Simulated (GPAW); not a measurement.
Run report: AlH$_{3}$, property calculation

AlH$_{3}$, multiplicity 2, SMILES [H][Al]([H])[H], computed with PBE/dzp, UKS, scalar-relativistic datasets (GPAW 26.7.0).

The run did not end well. The geometry comes from this level: GFN2-xTB.

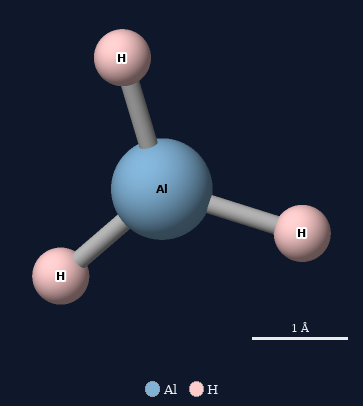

**Figure 1.** The structure (ball-and-stick view, seen at a tilt). Sticks mark near contacts. Bond lengths as drawn: Al–H 1.55 Å.

Input (AlH3_sp.py):
```python
import numpy as np
from ase import Atoms
from ase.units import Bohr, Debye
from gpaw import GPAW

# Geometry
positions_bohr = np.array(
              [[ -0.000019,  -0.000038,   0.000038],
               [  2.934083,  -0.057674,   0.027609],
               [ -1.416936,   2.569725,  -0.036132],
               [ -1.517129,  -2.512013,   0.008466]])
atoms = Atoms(['Al', 'H', 'H', 'H'], positions=positions_bohr * Bohr)
atoms.center(vacuum=5.0)
atoms.set_initial_magnetic_moments([1 / len(atoms)] * len(atoms))

# GPAW settings
calc = GPAW(mode='lcao',
            basis='dzp',
            h=0.18,
            xc='PBE',
            occupations={'name': 'fermi-dirac', 'width': 0.02, 'fixmagmom': True},
            maxiter=79,
            txt='-')
atoms.calc = calc

energy = atoms.get_potential_energy()
print(f'Energy: {energy:.5f} eV')
forces = atoms.get_forces()
print('Forces (eV/Ang)')
for symbol, f in zip(atoms.symbols, forces):
    print(f'{symbol:2} {f[0]:9.4f} {f[1]:9.4f} {f[2]:9.4f}')
dipole = atoms.get_dipole_moment() / Debye
print(f'Dipole: {np.linalg.norm(dipole):.3f} D')
```

Run on 1 thread of AMD EPYC (Zen 3), 189 GiB of memory available, shared host.

Command:
```bash
python3 -u AlH3_sp.py | tee AlH3_sp.out
```

Output:
```
__  _  _
 | _ |_)|_||  |
 |__||  | ||/\| - 26.7.0

units:  Angstrom and eV
cores:  1
OpenMP: False

Versions:
  Python: 3.12.14
  ASE:    3.29.0
  Numpy:  2.5.5
  Scipy:  1.18.1
  Libxc:  7.0.0

Input parameters:
  mode=LCAO(),
  basis={'default': 'dzp'},
  h=0.18,
  maxiter=79,
  occupations=Occupations(name='fermi-dirac', width=0.02, fixmagmom=True),
  xc=XC(name='PBE')
         .-----------------------------.
        /|                             |
       / |                             |
      /  |                             |
     /   |                             |
    /    |                             |
   /     |                             |
  /      |                             |
 *       |                             |
 |       |        H                    |
 |       |         Al  H               |
 |       |      H                      |
 |       .-----------------------------.
 |      /                             /
 |     /                             /
 |    /                             /
 |   /                             /
 |  /                             /
 | /                             /
 |/                             /
 *-----------------------------*

Atoms  # Å, Bohr magnetons
|   | symbol |        x |        y |        z |    initial magnetic moments |
|---|--------|----------|----------|----------|-----------------------------|
| 0 |     Al | 5.802820 | 6.329280 | 5.019140 | ( 0.0000,  0.0000,  0.2500) |
| 1 |      H | 7.355480 | 6.298780 | 5.033730 | ( 0.0000,  0.0000,  0.2500) |
| 2 |      H | 5.053020 | 7.689140 | 5.000000 | ( 0.0000,  0.0000,  0.2500) |
| 3 |      H | 5.000000 | 5.000000 | 5.023600 | ( 0.0000,  0.0000,  0.2500) |

Unit cell  # Å
| periodic |         x |         y |         z |   lengths |    angles |
|----------|-----------|-----------|-----------|-----------|-----------|
|       no | 12.355480 |  0.000000 |  0.000000 | 12.355480 | 90.000000 |
|       no |  0.000000 | 12.689140 |  0.000000 | 12.689140 | 90.000000 |
|       no |  0.000000 |  0.000000 | 10.033730 | 10.033730 | 90.000000 |

Number of symmetries: 1
Symmetry operations  # r_c * U_cc + t_c -> r_c
|   | kind |            matrix            |
|---|------|------------------------------|
| 0 |  E   |  1, 0, 0,  0, 1, 0,  0, 0, 1 |

BZ-sampling:
  Number of BZ points: 1
  Number of IBZ points: 1

  Monkhorst-Pack size: [1, 1, 1]
  Monkhorst-Pack shift: [0, 0, 0]

K-points  # in reciprocal-cell coordinates
|   |                                coordinates |     weight |
|---|--------------------------------------------|------------|
| 0 | (  0.00000000,   0.00000000,   0.00000000) | 1.00000000 |

basis functions: 28
Spin-components: 2 (collinear spins)
Bands:           7
Projectors:      14
Spin-degeneracy: 1
Datatype:        <class 'float'>

  Storage: CPU
  Wave functions: 3_136 bytes (3_136 per core)

Parallelization:
  kpt:    1
  domain: 1
  band:   1

Density:
  Valence electrons: 6.0
  Components: 2
  Grid points: [68 72 56]
  Charge: 0.0  # |e|

Potential:
  Grid points: [68 72 56]

species:
  Al:
    name:    Aluminium
    Z:       13.0
    valence: 3
    core:    10
    charge:  0.0  # [|e|]
    file:    Al.PBE.gz
    compensation charges:
      type: gauss
      rc: 0.34  # [Å]
      lmax: 2
    cutoffs:
      filter: 1.91  # [Å]
      core: 2.36  # [Å]
    projectors
    | kind |    occ | energy [eV] | rcut [Å] |
    |------|--------|-------------|----------|
    |   3s |  2.000 |      -7.753 |    1.085 |
    |   3p |  1.000 |      -2.712 |    1.085 |
    |    s |        |      19.459 |    1.085 |
    |    p |        |      24.499 |    1.085 |
    |    d |        |       0.000 |    1.085 |

    LCAO basis set for Al:
      Name: dzp
      File: Al.dzp.basis.gz
      Number of radial functions: 5
      Number of spherical harmonics: 13
        l=0, rc=7.8750 Bohr: 3s-sz confined orbital
        l=1, rc=10.4219 Bohr: 3p-sz confined orbital
        l=0, rc=4.6094 Bohr: 3s-dz split-valence wave
        l=1, rc=6.2812 Bohr: 3p-dz split-valence wave
        l=2, rc=10.4219 Bohr: d-type Gaussian polarization
      Number of RI-basis functions 0

  H:
    name:    Hydrogen
    Z:       1.0
    valence: 1
    core:    0
    charge:  0.0  # [|e|]
    file:    H.PBE.gz
    compensation charges:
      type: gauss
      rc: 0.15  # [Å]
      lmax: 2
    cutoffs:
      filter: 0.85  # [Å]
      core: 0.53  # [Å]
    projectors
    | kind |    occ | energy [eV] | rcut [Å] |
    |------|--------|-------------|----------|
    |   1s |  1.000 |      -6.494 |    0.476 |
    |    s |        |      20.717 |    0.476 |
    |    p |        |       0.000 |    0.476 |

    LCAO basis set for H:
      Name: dzp
      File: H.dzp.basis.gz
      Number of radial functions: 3
      Number of spherical harmonics: 5
        l=0, rc=6.4219 Bohr: 1s-sz confined orbital
        l=0, rc=3.6094 Bohr: 1s-dz split-valence wave
        l=1, rc=6.4219 Bohr: p-type Gaussian polarization
      Number of RI-basis functions 0

Reference energy: -6640.893752  # eV

eigensolver:
  <gpaw.new.lcao.eigensolver.LCAOEigensolver object at 0x7f3492ba4a40>
density mixing:
  MSR1-Mixer
  Pratt-step length: 0.05
  Maximum mixing coefficient: 0.75
  Old densities: 10
  SVD Regularization: 0.005
  Good broyden scale: 1.0
  Trust region scale: 1.0
  Backstep threshold: 4.0
  History deletion threshold: 6.0
  Fourier metric: weight=20.0, sigma=0.015

occupation numbers:
  Fixed magnetic moment: 1.000
  Fermi-Dirac:
    width: 0.0200  # eV

FastPoissonSolver using
    Stencil: 6*3+1=19 point O(h^6) finite-difference Laplacian
    FFT axes: []
    FST axes: [np.int64(2), np.int64(0), np.int64(1)]

xc functional:
  name: PBE with 2 nearest neighbor stencil
interpolation: tri-quintic # 5. degree polynomial

         .-----------------------------.
        /|                             |
       / |                             |
      /  |                             |
     /   |                             |
    /    |                             |
   /     |                             |
  /      |                             |
 *       |                             |
 |       |        H                    |
 |       |         Al  H               |
 |       |      H                      |
 |       .-----------------------------.
 |      /                             /
 |     /                             /
 |    /                             /
 |   /                             /
 |  /                             /
 | /                             /
 |/                             /
 *-----------------------------*

Atoms  # Å, Bohr magnetons
|   | symbol |        x |        y |        z |    initial magnetic moments |
|---|--------|----------|----------|----------|-----------------------------|
| 0 |     Al | 5.802820 | 6.329280 | 5.019140 | ( 0.0000,  0.0000,  0.2500) |
| 1 |      H | 7.355480 | 6.298780 | 5.033730 | ( 0.0000,  0.0000,  0.2500) |
| 2 |      H | 5.053020 | 7.689140 | 5.000000 | ( 0.0000,  0.0000,  0.2500) |
| 3 |      H | 5.000000 | 5.000000 | 5.023600 | ( 0.0000,  0.0000,  0.2500) |

Unit cell  # Å
| periodic |         x |         y |         z |   lengths |    angles |
|----------|-----------|-----------|-----------|-----------|-----------|
|       no | 12.355480 |  0.000000 |  0.000000 | 12.355480 | 90.000000 |
|       no |  0.000000 | 12.689140 |  0.000000 | 12.689140 | 90.000000 |
|       no |  0.000000 |  0.000000 | 10.033730 | 10.033730 | 90.000000 |

Number of symmetries: 1
Symmetry operations  # r_c * U_cc + t_c -> r_c
|   | kind |            matrix            |
|---|------|------------------------------|
| 0 |  E   |  1, 0, 0,  0, 1, 0,  0, 0, 1 |

BZ-sampling:
  Number of BZ points: 1
  Number of IBZ points: 1

  Monkhorst-Pack size: [1, 1, 1]
  Monkhorst-Pack shift: [0, 0, 0]

K-points  # in reciprocal-cell coordinates
|   |                                coordinates |     weight |
|---|--------------------------------------------|------------|
| 0 | (  0.00000000,   0.00000000,   0.00000000) | 1.00000000 |

basis functions: 28
Spin-components: 2 (collinear spins)
Bands:           7
Projectors:      14
Spin-degeneracy: 1
Datatype:        <class 'float'>

  Storage: CPU
  Wave functions: 3_136 bytes (3_136 per core)

Parallelization:
  kpt:    1
  domain: 1
  band:   1

Density:
  Valence electrons: 6.0
  Components: 2
  Grid points: [68 72 56]
  Charge: 0.0  # |e|

Potential:
  Grid points: [68 72 56]

species:
  Al:
    name:    Aluminium
    Z:       13.0
    valence: 3
    core:    10
    charge:  0.0  # [|e|]
    file:    Al.PBE.gz
    compensation charges:
      type: gauss
      rc: 0.34  # [Å]
      lmax: 2
    cutoffs:
      filter: 1.91  # [Å]
      core: 2.36  # [Å]
    projectors
    | kind |    occ | energy [eV] | rcut [Å] |
    |------|--------|-------------|----------|
    |   3s |  2.000 |      -7.753 |    1.085 |
    |   3p |  1.000 |      -2.712 |    1.085 |
    |    s |        |      19.459 |    1.085 |
    |    p |        |      24.499 |    1.085 |
    |    d |        |       0.000 |    1.085 |

    LCAO basis set for Al:
      Name: dzp
      File: Al.dzp.basis.gz
      Number of radial functions: 5
      Number of spherical harmonics: 13
        l=0, rc=7.8750 Bohr: 3s-sz confined orbital
        l=1, rc=10.4219 Bohr: 3p-sz confined orbital
        l=0, rc=4.6094 Bohr: 3s-dz split-valence wave
        l=1, rc=6.2812 Bohr: 3p-dz split-valence wave
        l=2, rc=10.4219 Bohr: d-type Gaussian polarization
      Number of RI-basis functions 0

  H:
    name:    Hydrogen
    Z:       1.0
    valence: 1
    core:    0
    charge:  0.0  # [|e|]
    file:    H.PBE.gz
    compensation charges:
      type: gauss
      rc: 0.15  # [Å]
      lmax: 2
    cutoffs:
      filter: 0.85  # [Å]
      core: 0.53  # [Å]
    projectors
    | kind |    occ | energy [eV] | rcut [Å] |
    |------|--------|-------------|----------|
    |   1s |  1.000 |      -6.494 |    0.476 |
    |    s |        |      20.717 |    0.476 |
    |    p |        |       0.000 |    0.476 |

    LCAO basis set for H:
      Name: dzp
      File: H.dzp.basis.gz
      Number of radial functions: 3
      Number of spherical harmonics: 5
        l=0, rc=6.4219 Bohr: 1s-sz confined orbital
        l=0, rc=3.6094 Bohr: 1s-dz split-valence wave
        l=1, rc=6.4219 Bohr: p-type Gaussian polarization
      Number of RI-basis functions 0

Reference energy: -6640.893752  # eV

eigensolver:
  <gpaw.new.lcao.eigensolver.LCAOEigensolver object at 0x7f3492bfcbf0>
density mixing:
  MSR1-Mixer
  Pratt-step length: 0.05
  Maximum mixing coefficient: 0.75
  Old densities: 10
  SVD Regularization: 0.005
  Good broyden scale: 1.0
  Trust region scale: 1.0
  Backstep threshold: 4.0
  History deletion threshold: 6.0
  Fourier metric: weight=20.0, sigma=0.015

occupation numbers:
  Fixed magnetic moment: 1.000
  Fermi-Dirac:
    width: 0.0200  # eV

FastPoissonSolver using
    Stencil: 6*3+1=19 point O(h^6) finite-difference Laplacian
    FFT axes: []
    FST axes: [np.int64(2), np.int64(0), np.int64(1)]

xc functional:
  name: PBE with 2 nearest neighbor stencil
interpolation: tri-quintic # 5. degree polynomial

Initialization done in: 22.962 s

convergence criteria:
- Maximum [total energy] change in last 3 cyles: 0.0005 eV / valence electron
- Maximum integral of absolute [dens]ity change: 0.0001 electrons / valence electron
- Maximum integral of absolute [eigenst]ate change: 4e-08 eV^2 / valence electron
maximum number of iterations: 79

SCF iterations
|iter     |     time |      energy | eigst |  dens |  magmom |
|---------|----------|-------------|-------|-------|---------|
|iter:   1| 00:00:23 |  -10.348676 |      c|       |  +0.9992|
|iter:   2| 00:00:29 |  -10.271782 |      c| -0.42 |  +0.9992|
|iter:   3| 00:00:33 |   -9.802029 |      c| -0.45 |  +0.9998|
|iter:   4| 00:00:37 |   -9.895266 |      c| -0.95 |  +0.9999|
|iter:   5| 00:00:42 |   -9.812301 |      c| -0.84 |  +0.9999|
|iter:   6| 00:00:46 |   -9.804736 |      c| -1.00 |  +0.9999|
|iter:   7| 00:00:52 |   -9.830042 |      c| -1.29 |  +1.0000|
|iter:   8| 00:00:56 |   -9.807055 |      c| -0.91 |  +1.0000|
|iter:   9| 00:01:01 |   -9.806213 |      c| -1.42 |  +1.0000|
|iter:  10| 00:01:06 |   -9.806178c|      c| -1.75 |  +1.0000|
|iter:  11| 00:01:11 |   -9.806164c|      c| -1.94 |  +1.0000|
```

Outcome:

```json
{"quantity": "outcome", "value": "stopped at the time limit"}
{"quantity": "wall time", "value": "79 s"}
{"quantity": "peak memory", "value": "0.97 GiB"}
```

Some settings of this run were drawn to be unusual or wrong (mult set to 2). The run was cut off by its time limit, so the output is incomplete.
